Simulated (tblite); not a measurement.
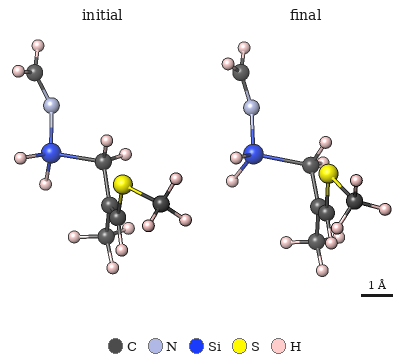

The structure of C6H13NSSi before (left) and after (right) a relaxation, at one scale.

The picture is a ball-and-stick view, seen from a free direction.

Computed with GFN2-xTB geometry optimisation, gas phase (tblite 0.8.0). 

What changed between the two?

The largest move after the best rigid fit is that of an H atom, 0.79 Å. Largest moves by element: H 0.79 Å, S 0.46 Å, C 0.38 Å, Si 0.37 Å, N 0.37 Å. Among the contacts that change: C–H 1.126 → 1.087 Å, C–N 1.281 → 1.247 Å, C–Si 1.887 → 1.911 Å, C–H 1.109 → 1.085 Å. Bond angles that change, for instance: C–S–C 110.9° → 99.1°, C–N–Si 126.9° → 134.9°, H–C–H 113.6° → 107.7°. Among other motions, groups turn about C–S by about 30°, C–C by about 25°. Over 125 geometry steps the energy falls by 12.7 kcal/mol. The run took 4.7 s on 1 thread of Intel(R) Xeon(R) Processor @ 2.50GHz, with other jobs on the host.
